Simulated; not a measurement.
Run report: SiH3OF, geometry relaxation

SiH3OF, computed with RKS r2SCANh/def2-SVP.

The input holds or restrains some coordinates. It belongs to a series of runs on one base structure; here: pulled along the bonds that form and break, towards end B.

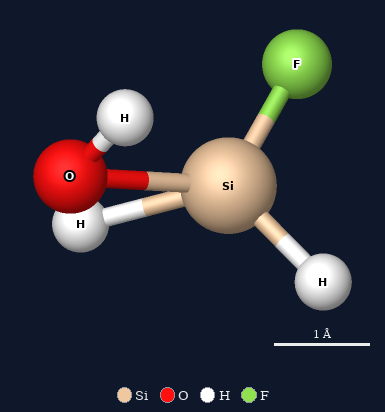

The input geometry (ball-and-stick view, seen at a tilt). Bond lengths as drawn: F–Si 1.59 Å, H–O 1.01 Å, H–Si 1.46 to 1.66 Å and O–Si 1.88 Å.

Summary

```tsv
quantity	value
outcome	converged under the restraints of the input
total energy	−12680.5080 eV
mean-field energy	−12680.5080 eV
largest force (length of the vector) at the end, held atoms and coordinates included	1.292 eV/Å
hardware	1 thread of Arm Neoverse V1, 24 GiB of memory available, shared host
wall time	40 s
peak memory	0.14 GiB
```

Input file
```yaml
crystal:
  periodic: [false, false, false]
  atoms:
    - { symbol: Si, position_ang: [0.0, 0.0, 0.0] }
    - { symbol: O, position_ang: [1.0382, 0.0, 1.5673] }
    - { symbol: H, position_ang: [0.1287, -0.2814, 1.9044] }
    - { symbol: H, position_ang: [1.629, 0.0, 0.3193] }
    - { symbol: H, position_ang: [-0.6877, 1.1914, -0.4862] }
    - { symbol: F, position_ang: [-0.7489, -1.2974, -0.5295] }
basis:
  gaussian: { orbitals: def2-SVP }
hamiltonian:
  xc: r2scanh
relax:
  f_tol: 0.15
  max_steps: 25
  restrain:
    - { distance: [1, 3], at: 1.01, k: 30.0 }
    - { distance: [0, 1], at: 2.88, k: 30.0 }
    - { distance: [0, 3], at: 2.66, k: 30.0 }
output:
  orbitals: {}
```

Launch command:
```bash
dft run input.yaml --threads 1 --pin off --max-ram 2048MiB --backend cpu --events-out ev --progress --plain --runs-dir out
```

Log
```
The last accepted step is kept in [file] (removed where the run ends without a failure and the disk answers)
Engine: dft, aarch64-unknown-linux-gnu
Functional definition: r2SCANh
  parameter a = 0.1
  parameter k0 = 0.174
  parameter k1 = 0.065
  parameter a1 = 4.9479
  exchange = (1 - a)*r2scan_x(k0 = k0, k1 = k1, a1 = a1) + a*exact_x
  correlation = r2scan_c
613 factors; integrals over basis functions are off by at most 2.9e-4 eV
mean field evaluation 1: about -12672.6562 eV, gradient 5.5e1 eV
mean field evaluation 2: about -12639.1760 eV, gradient 1.3e2 eV
mean field evaluation 4: about -12677.9187 eV, gradient 1.1e1 eV
mean field evaluation 8: about -12678.1322 eV, gradient 1.4e-1 eV
mean field evaluation 16: about -12678.1323 eV, gradient 7.1e-6 eV
mean field -12678.13226898 eV, -465.9127673382 hartree, gradient 7.1e-6 eV, S^2 0.000000; 0 other end points of the search recorded, 0 dependent functions left out
the calculation of the forces begins
reference -12678.13227605 eV, -465.9127675983 hartree; 17, 17 occupied and 44, 44 virtual orbitals, 613 factors
relax step   1: F+E_penalty+E_count = -12678.13226898 eV  Δ(F+E_penalty+E_count) = +0.000e0 eV  max|allowed force component| = 7.106e0 eV/Å  E_restraint = 32.06309615 eV  max|allowed force component, restraints' pulls added| = 3.890e1 eV/Å  Δτ_max = 0.0000 Å  (26 SCF iters, accepted)
  distance O 1 - H 3 = 1.3808 Å
  distance Si 0 - O 1 = 1.8800 Å
  distance Si 0 - H 3 = 1.6600 Å
these checks for a lower state are left out or cut short: starts, cluster_reference, orbital_swaps, neighbouring_geometries, increment
613 factors; integrals over basis functions are off by at most 4.6e-4 eV
mean field -12676.56793008 eV, -465.8552789442 hartree, gradient 5.9e-5 eV, S^2 0.000000; 0 other end points of the search recorded, 0 dependent functions left out
[... from here on the field's lines of each further geometry are left out, up to the last ...]
relax step   2: F+E_penalty+E_count = -12676.56793008 eV  Δ(F+E_penalty+E_count) = +1.564e0 eV  max|allowed force component| = 9.424e0 eV/Å  E_restraint = 17.12149250 eV  max|allowed force component, restraints' pulls added| = 2.399e1 eV/Å  Δτ_max = 0.1984 Å  (33 SCF iters, accepted)
relax step   3: F+E_penalty+E_count = -12675.72713045 eV  Δ(F+E_penalty+E_count) = +8.408e-1 eV  max|allowed force component| = 9.441e0 eV/Å  E_restraint = 7.12575648 eV  max|allowed force component, restraints' pulls added| = 1.711e1 eV/Å  Δτ_max = 0.1947 Å  (36 SCF iters, accepted)
relax step   4: F+E_penalty+E_count = -12677.14644868 eV  Δ(F+E_penalty+E_count) = -1.419e0 eV  max|allowed force component| = 6.883e0 eV/Å  E_restraint = 1.37185955 eV  max|allowed force component, restraints' pulls added| = 9.622e0 eV/Å  Δτ_max = 0.1946 Å  (31 SCF iters, accepted)
relax step   5: F+E_penalty+E_count = -12679.00483809 eV  Δ(F+E_penalty+E_count) = -1.858e0 eV  max|allowed force component| = 3.500e0 eV/Å  E_restraint = 0.02890174 eV  max|allowed force component, restraints' pulls added| = 2.641e0 eV/Å  Δτ_max = 0.1947 Å  (28 SCF iters, accepted)
relax step   6: F+E_penalty+E_count = -12679.94623603 eV  Δ(F+E_penalty+E_count) = -9.414e-1 eV  max|allowed force component| = 2.006e0 eV/Å  E_restraint = 0.06768718 eV  max|allowed force component, restraints' pulls added| = 2.972e0 eV/Å  Δτ_max = 0.1943 Å  (28 SCF iters, accepted)
relax step   7: F+E_penalty+E_count = -12680.12123082 eV  Δ(F+E_penalty+E_count) = -1.750e-1 eV  max|allowed force component| = 2.940e0 eV/Å  E_restraint = 0.08057341 eV  max|allowed force component, restraints' pulls added| = 4.056e0 eV/Å  Δτ_max = 0.1977 Å  (29 SCF iters, accepted)
relax step   8: F+E_penalty+E_count = -12680.39260291 eV  Δ(F+E_penalty+E_count) = -2.714e-1 eV  max|allowed force component| = 1.404e0 eV/Å  E_restraint = 0.02827919 eV  max|allowed force component, restraints' pulls added| = 1.528e0 eV/Å  Δτ_max = 0.1948 Å  (26 SCF iters, accepted)
relax step   9: F+E_penalty+E_count = -12680.46372027 eV  Δ(F+E_penalty+E_count) = -7.112e-2 eV  max|allowed force component| = 8.255e-1 eV/Å  E_restraint = 0.02356326 eV  max|allowed force component, restraints' pulls added| = 1.147e0 eV/Å  Δτ_max = 0.1938 Å  (27 SCF iters, accepted)
relax step  10: F+E_penalty+E_count = -12680.50019633 eV  Δ(F+E_penalty+E_count) = -3.648e-2 eV  max|allowed force component| = 1.140e0 eV/Å  E_restraint = 0.01966935 eV  max|allowed force component, restraints' pulls added| = 1.709e-1 eV/Å  Δτ_max = 0.1084 Å  (27 SCF iters, accepted)
relax step  11: F+E_penalty+E_count = -12680.50879840 eV  Δ(F+E_penalty+E_count) = -8.602e-3 eV  max|allowed force component| = 1.132e0 eV/Å  E_restraint = 0.02288757 eV  max|allowed force component, restraints' pulls added| = 3.306e-1 eV/Å  Δτ_max = 0.1312 Å  (26 SCF iters, accepted)
relax step  12: F+E_penalty+E_count = -12680.51001108 eV  Δ(F+E_penalty+E_count) = -1.213e-3 eV  max|allowed force component| = 1.128e0 eV/Å  E_restraint = 0.02334918 eV  max|allowed force component, restraints' pulls added| = 3.543e-1 eV/Å  Δτ_max = 0.0320 Å  (24 SCF iters, accepted)
the calculation of the forces begins
reference -12680.50801249 eV, -466.0000743020 hartree; 17, 17 occupied and 44, 44 virtual orbitals, 614 factors
relax step  13: F+E_penalty+E_count = -12680.50800500 eV  Δ(F+E_penalty+E_count) = +2.006e-3 eV  max|allowed force component| = 1.169e0 eV/Å  E_restraint = 0.01820913 eV  max|allowed force component, restraints' pulls added| = 1.165e-1 eV/Å  Δτ_max = 0.0741 Å  (27 SCF iters, accepted)
  distance O 1 - H 3 = 0.9850 Å
  distance Si 0 - O 1 = 2.8580 Å
  distance Si 0 - H 3 = 2.6703 Å
614 factors; integrals over basis functions are off by at most 7.5e-4 eV
mean field evaluation 96: about -12680.5080 eV, gradient 1.0e-5 eV
```

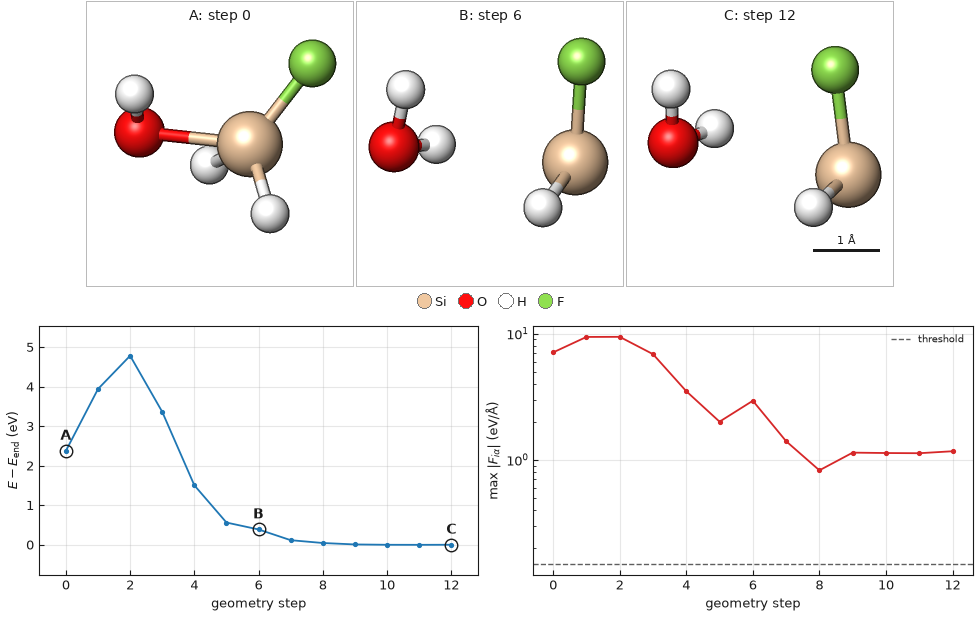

Frames of the restrained relaxation (ball-and-stick view, seen at a tilt) above the curves, on which the letters mark them (the first geometry is step 0 here and step 1 in the log).

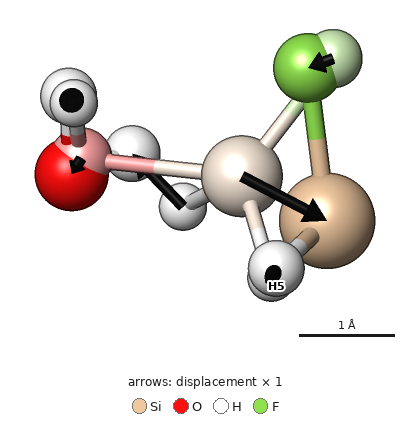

Start (faint) and end (solid) with the displacements as black arrows, at true length (ball-and-stick view, seen at a tilt). The two geometries are laid on each other by the best rigid fit. The energy falls by 2.376 eV in 12 geometry steps. Largest force component: 7.1 eV/Å at the start, 1.2 eV/Å at the end. The largest move after the best rigid fit is that of Si1, 1.01 Å. Largest moves by element: Si 1.01 Å, H 0.77 Å, F 0.28 Å, O 0.19 Å. Among the contacts that change: Si1–H4 1.660 → 2.670 Å, Si1–O2 1.880 → 2.858 Å, O2–H4 1.381 → 0.985 Å, Si1–H5 1.459 → 1.532 Å. New bonds form: O2–H4 (1.38 → 0.98 Å). Bonds break: Si1–H4 (1.66 → 2.67 Å), Si1–O2 (1.88 → 2.86 Å). Among the angles that change: H5–Si1–F6 109.5° → 96.8°. (Atoms are counted from 1 in the order of the input.)

```
mean field -12680.50800500 eV, -466.0000740268 hartree, gradient 1.0e-5 eV, S^2 0.000000; 1 other end points of the search recorded, 0 dependent functions left out
the calculation of the forces begins
reference -12680.50801249 eV, -466.0000743020 hartree; 17, 17 occupied and 44, 44 virtual orbitals, 614 factors
Total energy: -12680.50801249 eV, -466.0000743020 hartree
Atom 0 at    -0.117540     0.179075    -0.981867 Å, force     0.155577     0.031108     0.433505 eV/Å
Atom 1 at     1.179822     0.195428     1.564684 Å, force     0.121273    -0.535663    -1.169392 eV/Å
Atom 2 at     0.511787    -0.399435     1.934761 Å, force     0.045583     0.025227    -0.071173 eV/Å
Atom 3 at     1.659975    -0.384367     0.929486 Å, force    -0.277502     0.437256     0.813867 eV/Å
Atom 4 at    -1.144012     1.178289    -0.437449 Å, force    -0.060318     0.051319    -0.002706 eV/Å
Atom 5 at    -0.730732    -1.156390    -0.234315 Å, force     0.015388    -0.009247    -0.004101 eV/Å
Dipole moment:     0.063263    -0.164516     0.033611 e Å
```

Trajectory as extended XYZ (Å, eV, eV/Å), 13 frames, from step=1 to step=13
```
6
Properties=species:S:1:pos:R:3:forces:R:3 step=1 energy=-12678.13227
Si    0.0000    0.0000    0.0000    7.1060   1.3545  -1.7212
O     1.0382    0.0000    1.5673   -6.0159  -0.3961   2.8349
H     0.1287   -0.2814    1.9044    1.6749  -0.1119   2.1101
H     1.6290    0.0000    0.3193   -0.7333  -0.2219  -4.6749
H    -0.6877    1.1914   -0.4862   -0.9912   0.2792   0.7692
F    -0.7489   -1.2974   -0.5295   -1.0405  -0.9038   0.6819
6
Properties=species:S:1:pos:R:3:forces:R:3 step=2 energy=-12676.56793
Si   -0.1417    0.0205   -0.1373    9.4243   0.4117  -0.3141
O     1.0949   -0.0039    1.6168   -4.4109   0.0725   0.9275
H     0.1558   -0.2798    1.9222    2.2410  -0.1430   0.7096
H     1.7563   -0.0018    0.4096   -2.6581  -0.3628  -1.9924
H    -0.7184    1.2122   -0.4928   -2.4486   2.0459   0.3247
F    -0.7875   -1.3346   -0.5431   -2.1477  -2.0244   0.3447
6
Properties=species:S:1:pos:R:3:forces:R:3 step=3 energy=-12675.72713
Si   -0.2516    0.0334   -0.2975    9.4410  -0.4422  -1.2897
O     1.1795   -0.0068    1.6606   -1.0379   0.3582  -0.0559
H     0.1907   -0.2786    1.9176    3.0711   0.0348  -1.1081
H     1.8160   -0.0102    0.5312   -3.9958  -0.5931   1.9119
H    -0.7550    1.2427   -0.4933   -4.0435   3.7437   0.3106
F    -0.8203   -1.3678   -0.5434   -3.4350  -3.1012   0.2312
6
Properties=species:S:1:pos:R:3:forces:R:3 step=4 energy=-12677.14645
Si   -0.3020    0.0262   -0.4854    6.8825  -0.3130  -1.9863
O     1.2862   -0.0029    1.6963   -0.7792  -0.0894  -0.9118
H     0.2471   -0.2756    1.8831    4.2621   0.5304  -1.7553
H     1.8408   -0.0246    0.7066   -3.8222  -0.5264   3.3342
H    -0.8292    1.3140   -0.4860   -3.4736   2.2211   0.7513
F    -0.8836   -1.4245   -0.5392   -3.0695  -1.8228   0.5679
6
Properties=species:S:1:pos:R:3:forces:R:3 step=5 energy=-12679.00484
Si   -0.2686    0.0221   -0.6772    3.4996  -0.7312  -1.6981
O     1.3202   -0.0006    1.7170   -0.8538   0.2776   0.4726
H     0.3458   -0.2653    1.8338    2.6408   0.1656  -1.2304
H     1.8442   -0.0392    0.8678   -1.9910  -0.5351   0.9000
H    -0.9167    1.3423   -0.4524   -1.9271   0.2041   0.8599
F    -0.9656   -1.4466   -0.5138   -1.3685   0.6190   0.6959
6
Properties=species:S:1:pos:R:3:forces:R:3 step=6 energy=-12679.94624
Si   -0.1444    0.0113   -0.8262    0.2097  -0.0564  -0.1316
O     1.2889    0.0691    1.7479    2.0064   0.9499  -1.1486
H     0.4118   -0.2978    1.7752   -0.2388  -0.8305  -0.5977
H     1.8614   -0.0906    0.9276   -1.9480  -0.2689   1.6435
H    -1.0171    1.2589   -0.3932   -0.1047  -0.7969   0.0787
F    -1.0413   -1.3384   -0.4561    0.0754   1.0028   0.1557
6
Properties=species:S:1:pos:R:3:forces:R:3 step=7 energy=-12680.12123
Si   -0.1087    0.0445   -0.8810   -0.2847   0.0384   0.3928
O     1.2350    0.2499    1.6888   -0.3408  -2.9398  -2.3496
H     0.4955   -0.4547    1.8548    2.2365   1.6325  -0.4747
H     1.8658   -0.1836    0.9591   -2.1159   1.1128   2.5076
H    -1.0615    1.1903   -0.4162    0.1780  -0.2926  -0.1048
F    -1.0668   -1.2337   -0.4303    0.3269   0.4487   0.0288
6
Properties=species:S:1:pos:R:3:forces:R:3 step=8 energy=-12680.39260
Si   -0.1215    0.0946   -0.9244    0.0330  -0.1819   0.3775
O     1.2067    0.2146    1.6427   -0.7335  -1.3463  -0.6772
H     0.6019   -0.5014    2.0112    1.4044   1.0770  -0.9344
H     1.7940   -0.1983    0.9538   -0.8591   0.1579   1.2076
H    -1.1023    1.1949   -0.5052   -0.0419   0.0354   0.0267
F    -1.0195   -1.1917   -0.4028    0.1971   0.2579  -0.0001
6
Properties=species:S:1:pos:R:3:forces:R:3 step=9 energy=-12680.46372
Si   -0.1012    0.1207   -0.9281   -0.0681  -0.2874   0.5253
O     1.1823    0.1682    1.6335   -0.6791  -0.1666  -0.4618
H     0.5500   -0.5352    1.9016    0.8255   0.3704  -0.5042
H     1.7708   -0.1873    0.9443   -0.2966  -0.2888   0.5519
H    -1.1176    1.1898   -0.5355   -0.0404   0.1693   0.0032
F    -0.9250   -1.1436   -0.2406    0.2587   0.2031  -0.1143
6
Properties=species:S:1:pos:R:3:forces:R:3 step=10 energy=-12680.50020
Si   -0.1114    0.1205   -0.9554   -0.0504   0.2183   0.5308
O     1.1235    0.1843    1.6203    0.2568  -0.3869  -1.1403
H     0.6367   -0.5883    1.9393   -0.0500   0.0563  -0.0289
H     1.7267   -0.2094    0.9510   -0.2888   0.3048   0.7353
H    -1.1297    1.2247   -0.5752    0.1347  -0.1026  -0.0785
F    -0.8866   -1.1192   -0.2046   -0.0023  -0.0898  -0.0182
6
Properties=species:S:1:pos:R:3:forces:R:3 step=11 energy=-12680.50880
Si   -0.1117    0.1630   -0.9459    0.1498   0.1532   0.3221
O     1.1805    0.1864    1.6016    0.2002  -0.1493  -1.1320
H     0.5720   -0.4743    1.9442   -0.1906  -0.1959   0.0992
H     1.7037   -0.3205    0.9470   -0.1504   0.2842   0.6205
H    -1.1690    1.2022   -0.5292    0.0228  -0.0289   0.0181
F    -0.8163   -1.1442   -0.2423   -0.0318  -0.0632   0.0721
6
Properties=species:S:1:pos:R:3:forces:R:3 step=12 energy=-12680.51001
Si   -0.1135    0.1638   -0.9554    0.1774   0.1082   0.3391
O     1.1790    0.1915    1.5922    0.1954  -0.1523  -1.1281
H     0.5604   -0.4545    1.9438   -0.2034  -0.1953   0.1045
H     1.6922   -0.3324    0.9439   -0.1255   0.2782   0.6056
H    -1.1562    1.1953   -0.5006   -0.0233   0.0120   0.0188
F    -0.8026   -1.1511   -0.2486   -0.0206  -0.0508   0.0603
6
Properties=species:S:1:pos:R:3:forces:R:3 step=13 energy=-12680.50800
Si   -0.1175    0.1791   -0.9819    0.1556   0.0311   0.4335
O     1.1798    0.1954    1.5647    0.1213  -0.5357  -1.1694
H     0.5118   -0.3994    1.9348    0.0456   0.0252  -0.0712
H     1.6600   -0.3844    0.9295   -0.2775   0.4373   0.8139
H    -1.1440    1.1783   -0.4374   -0.0603   0.0513  -0.0027
F    -0.7307   -1.1564   -0.2343    0.0154  -0.0092  -0.0041
```

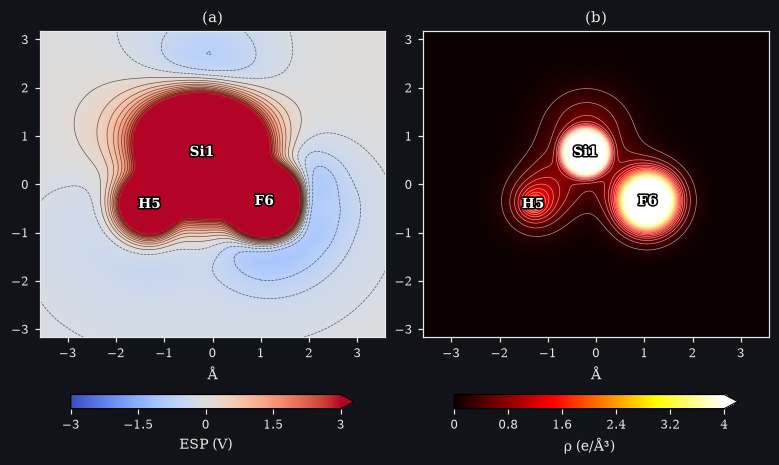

(a) molecular electrostatic potential; (b) electron density on the plane of atoms H5, Si1 and F6. The section cuts through Si, H and F sites. Si–F (1.65 Å): ρ is about 0.94 e/Å³ halfway. Si–H (1.53 Å): ρ is about 0.74 e/Å³ halfway.

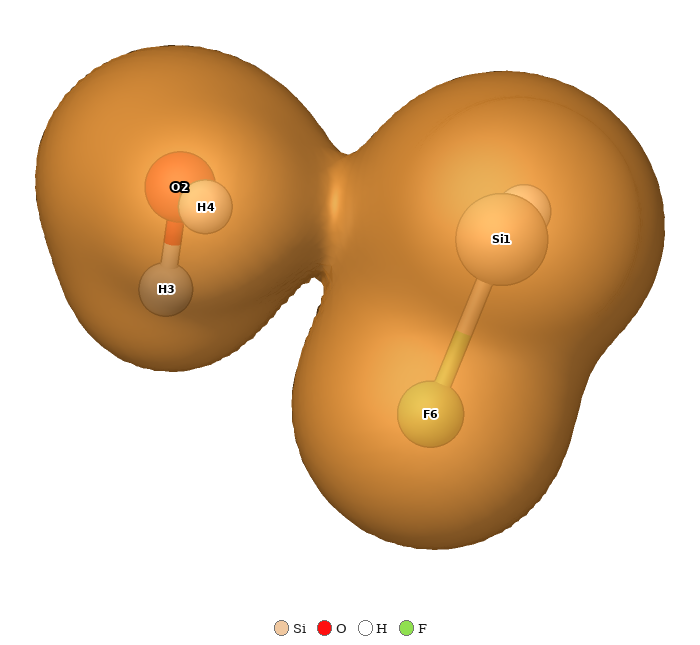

Isosurface of the total electron density at 0.08 e/Å³ (orange), seen at a tilt. At this value the surface is in one piece. On the grid the lowest density along these lines, outside the cores, is 0.1 e/Å³ (Si···O, 2.86 Å), 0.79 e/Å³ (Si–F, 1.65 Å), 2.3 e/Å³ (O–H, 0.97 Å) and 0.74 e/Å³ (Si–H, 1.53 Å).

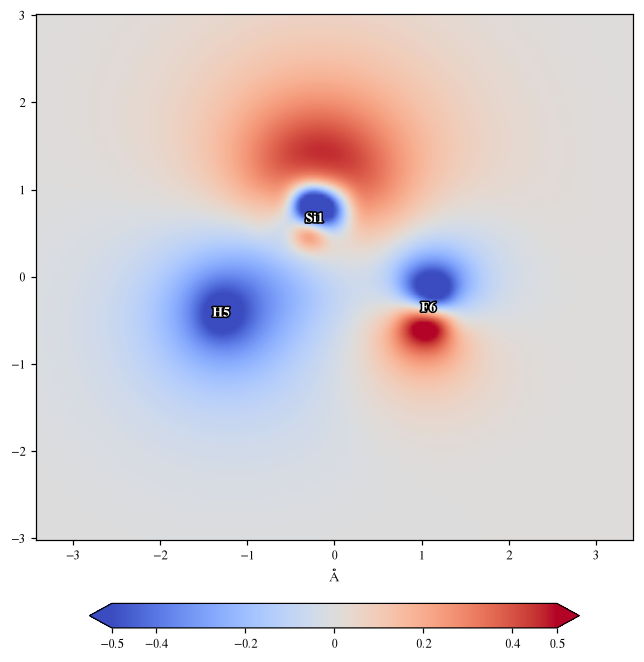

One frontier orbital on the plane of atoms H5, Si1 and F6 (values in Å⁻³ᐟ²; the overall sign is arbitrary). The HOMO, at −6.23 eV. By Hirshfeld shares it lies mainly on Si1 (70 %), H5 (20 %) and F6 (10 %).
